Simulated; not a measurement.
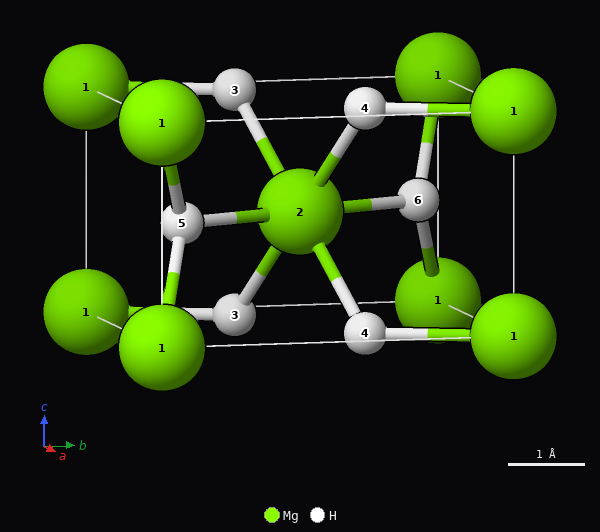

Figure 1. The input geometry (ball-and-stick view of the cell of the calculation, seen slightly off an axis; atoms are numbered from 1 in the order of the input).

**MgH₂: single-point calculation**

MgH₂ (6 atoms in the cell), computed with DFT PBE, scalar-relativistic, plane waves, PAW, no spin polarisation.

The structure was made by swapping elements on the sites of another compound; it need not be a known phase. It belongs to a series of runs on one base structure; here: marcasite type (Pnnm, No. 58). Figures and captions count atoms from 1; the log counts them from 0 in places.

### Input
```yaml
crystal:
  lattice:
    - [3.9323960135, 0.0, 0.0]
    - [0.0, 4.7994589872, 0.0]
    - [0.0, 0.0, 2.9961449534]
  atoms:
    - { symbol: Mg, position: [0.0, 0.0, 0.0] }
    - { symbol: Mg, position: [0.5, 0.5, 0.5] }
    - { symbol: H, position: [0.2004, 0.3787, 0.0] }
    - { symbol: H, position: [0.7996, 0.6213, 0.0] }
    - { symbol: H, position: [0.7004, 0.1213, 0.5] }
    - { symbol: H, position: [0.2996, 0.8787, 0.5] }
basis:
  ecutwfc: 420
kpoints:
  mp_grid: { grid: [4, 4, 6] }
hamiltonian:
  xc: pbe
scf:
  occupations: { method: gaussian, width: 0.1 }
  lower_state_search: "off"
output:
  forces: true
  stress: true
  eigenvalues: true
```

Machine: 1 thread of Intel Xeon (Granite Rapids), 192 GiB of memory available, shared host.

Launched with:
```bash
dft run input.yaml --threads 1 --pin off --max-ram 2560MiB --backend cpu --events-out ev --progress --plain --runs-dir out
```

### Output
```
Engine: dft, x86_64-unknown-linux-gnu
Pseudopotentials: kind: paw
Pseudopotential: Mg, paw, valence charge 10, recommended cutoff 420 eV (normal), Mg.paw
Pseudopotential: H, paw, valence charge 1, recommended cutoff 420 eV (normal), H.paw
Functional definition: PBE
  parameter kappa = 0.804
  parameter beta = 0.06672455060314922
  exchange = pbe_x(kappa = kappa, mu = beta*pi^2/3)
  correlation = pbe_c(beta = beta)
Crystal: 6 atoms, lattice volume = 56.547 Å³
Basis set: ecut = 420 eV, 1091 PW (Γ), exchange–correlation on 54×72×48 points (8 copies of the dense FFT grid, shifted against one another)
Bands: 18, of which v1, the nominal top of the filled ones, is band 12 counted from 1 (11 counted from 0)
Symmetry: 8 space group operations
Space group: Pnnm (ITA 58), of the structure as read, at distance tolerance 3.8e-5 Å
k-points: 36 of 96
Non-local potential: Mg, projectors of the file, l = 0: 3, l = 1: 2, l = 2: 1
Non-local potential: H, projectors of the file, l = 0: 2, l = 1: 1
PAW form: soft (Blöchl's): semilocal exchange-correlation on the pseudo side does not see the compensation charge
PAW one-centre angular grid: Mg, 110 points (default); XC on 64 Gauss nodes
PAW one-centre angular grid: H, 110 points (default); XC on 64 Gauss nodes
Initial density: superposition of atomic densities (neutral atoms: chi_scale 0, normalization atom), corrected by the library's trained network
Initial wavefunctions: pseudopotential atomic-orbital guess
Functional: x = pbe(κ = 0.804, μ = 0.2195149727645171), c = pbe(β = 0.06672455060314922)
SCF iter   1: F=—  HF=-3911.593702 eV  |F-HF|=—  |Δ(HF+E_count)|=         —  Δρ=1.41e-3  dr2=9.50e-4  ethr=1.77e-3  ⟨swp⟩=5.1  Hψ=3031  notcnv=0
preconditioner: auto → none  [insulator: Δε(μ)=2.725 eV  Ē_g=10.107 eV  σ=0.100 eV  W_gap=1.00  n_scr=10 (ndim 8)  ℏωp=14.0 eV  f_vac=0.000  D(μ)=0.00/eV (n_scr^D=0)  ε∞_Penn≈2.9]
SCF iter   2: F=—  HF=-3911.593077 eV  |F-HF|=—  |Δ(HF+E_count)|=   6.26e-4  Δρ=6.34e-4  dr2=1.78e-4  ethr=3.96e-6  ⟨swp⟩=2.8  Hψ=1368  notcnv=0
SCF iter   3: F=—  HF=-3911.593183 eV  |F-HF|=—  |Δ(HF+E_count)|=   1.06e-4  Δρ=9.10e-5  dr2=1.89e-6  ethr=7.41e-7  ⟨swp⟩=2.0  Hψ=727  notcnv=0
automatic band count: iteration 3 solves 17 bands in place of 18: the levels show a gap, and the empty bands left out lie too high to hold charge; the band table lists the bands solved (type scf.n_extra_bands for more)
SCF iter   4: F=—  HF=-3911.593176 eV  |F-HF|=—  |Δ(HF+E_count)|=   7.51e-6  Δρ=2.71e-5  dr2=1.65e-7  ethr=7.86e-9  ⟨swp⟩=2.0  Hψ=1011  notcnv=0
iter 5 did not close the SCF: its close was put off for the readings that it lacked (scf_convergence_deferred on its scf_iter line)
SCF iter   5: F=-3911.593176 eV  HF=-3911.593176 eV  |F-HF|=1.31e-8  |Δ(HF+E_count)|=   4.53e-7  Δρ=6.41e-6  dr2=1.02e-8  ethr=6.86e-10  ⟨swp⟩=2.0  Hψ=1015  notcnv=0
SCF iter   6: F=-3911.593176 eV  HF=-3911.593176 eV  |F-HF|=2.42e-9  |Δ(HF+E_count)|=   6.97e-9  Δρ=2.58e-6  dr2=1.40e-9  ethr=4.26e-11  ⟨swp⟩=3.5  Hψ=2410  notcnv=0
SCF 1 converged in 6 iterations: F = -3911.593176 eV  dr2 = 1.40e-9
  greatest PAW one-centre occupation: 1.000 electrons in one spin orbital (limit 2), on the Mg atom at site 1 (counted from 0), in its partial waves of l = 0
```

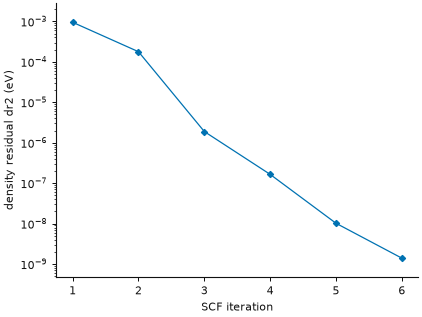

Figure 2. Convergence of the self-consistent field: density residual dr2 against the SCF iteration. The residual falls at every step.

```
SCF converged after 6 iterations
Free energy (F): -3911.593176 eV
Harris-Foulkes:  -3911.593176 eV  (|F-HF|=2.42e-9)
Internal energy: -3911.593176 eV  (E = F + TS)
E sigma→0 (E₀):  -3911.593176 eV
Fermi energy:    4.665373 eV
--- Per-component energies (eV) ---
  E_band       = -734.540992
  E_kinetic    = 207.982431
  E_local      = -3339.159795  (includes V_loc(G=0)·N_el)
  E_nonlocal   = 196.011080
  E_hartree    = 1190.878483
  E_xc         = -95.135332
  E_vxc        = -122.856915  (∫ρ·V_xc dr)
  E_paw        = -586.671701  (= ΣΔE_a)
  E_vpaw       = -58.271703  (= ΣTr[D̂ρ^β])
  E_aug_tail   = -0.004973  (compensation charges beyond the density's cutoff)
  E_ewald      = -1485.493368
  E_smearing   = -0.000000  (= −TS)
  E_closure    = 0.000000  (closes the sum)
  Σ components = -3911.593176   (vs F -3911.593176, Δ=0.00e0)
--- Forces (eV/Å), atoms counted from 1 ---
  atom   1  Mg     0.00000000    -0.00000000     0.00000000
  atom   2  Mg     0.00000000     0.00000000     0.00000000
  atom   3  H      0.57793788    -0.42131057     0.00000000
  atom   4  H     -0.57793788     0.42131057     0.00000000
  atom   5  H      0.57793788     0.42131057     0.00000000
  atom   6  H     -0.57793788    -0.42131057     0.00000000
  max |Σ_I F_I| component: 2.22e-16 eV/Å
--- Stress (GPa, compression-positive) ---
        5.694239       0.000000       0.000000
        0.000000      -0.889867       0.000000
        0.000000       0.000000      -2.202783
  P = ⅓ Tr σ = 0.8672 GPa (8.672 kbar)
--- Band table (eV; the first three rows and the last of 36) ---
  k-point 0: bands = ["-71.0511", "-71.0498", "-37.8224", "-37.8159", "-37.8048", "-37.7934", "-37.7791", "-37.7757", "-4.3255", "0.8511", "1.2290", "2.5589", "7.5861", "9.9342", "10.1208", "13.2952", "13.5818"]
  k-point 1: bands = ["-71.0504", "-71.0493", "-37.8209", "-37.8152", "-37.8035", "-37.7934", "-37.7877", "-37.7848", "-3.9070", "0.9540", "1.5510", "2.7954", "8.0318", "8.6617", "10.2302", "11.7857", "13.0901"]
  k-point 2: bands = ["-71.0489", "-71.0483", "-37.8176", "-37.8141", "-37.8048", "-37.8031", "-37.8000", "-37.7941", "-2.7011", "0.6352", "2.4139", "3.3047", "6.8656", "9.3228", "10.0128", "10.2291", "10.5354"]
  k-point 35: bands = ["-71.0480", "-71.0480", "-37.8158", "-37.8158", "-37.8126", "-37.8126", "-37.7964", "-37.7964", "0.8273", "0.8273", "1.5016", "1.5016", "6.4251", "6.4251", "6.5792", "6.5792", "15.8295"]
```

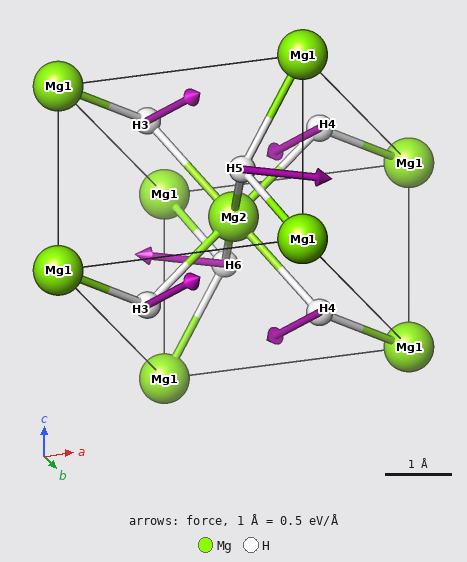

Figure 3. Forces on the atoms as pink arrows (ball-and-stick view of the cell of the calculation, seen at an oblique angle; atoms are numbered from 1 in the order of the input). The largest act on all 4 H atoms (0.72 eV/Å). The geometry is not a stationary point of this energy.

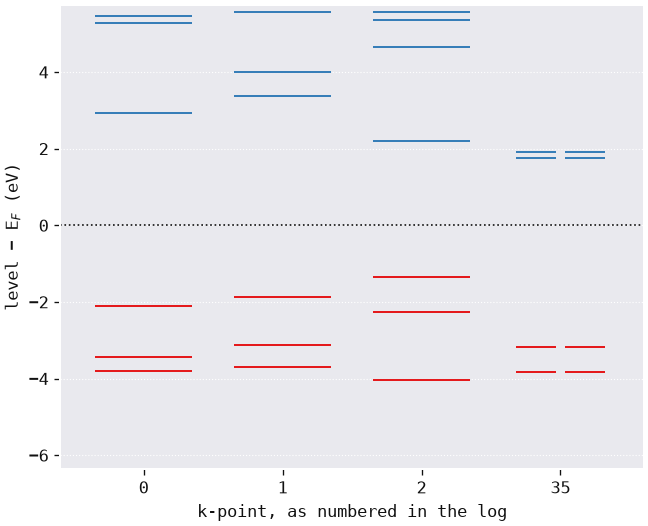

Figure 4. Kohn–Sham levels near the Fermi level (dotted) at the few k-points that the log prints; levels within 0.02 eV of each other stand side by side. Among these points the highest filled and lowest empty levels are 3.12 eV apart; the gap on the full mesh, 2.72 eV, has an edge at a point that isn't printed.

### Key numbers

| quantity | value |
| --- | --- |
| outcome | converged |
| space group (tolerance 0.01 Å) | Pnnm (58) |
| electrons treated | 24 |
| free energy | −3911.5932 eV |
| Fermi energy | 4.665 eV |
| gap on the k-point mesh | 2.72 eV |
| pressure | 0.87 GPa |
| largest force (length of the vector) | 0.715 eV/Å |
| wall time | 0.97 s |
| peak memory | 0.36 GiB |
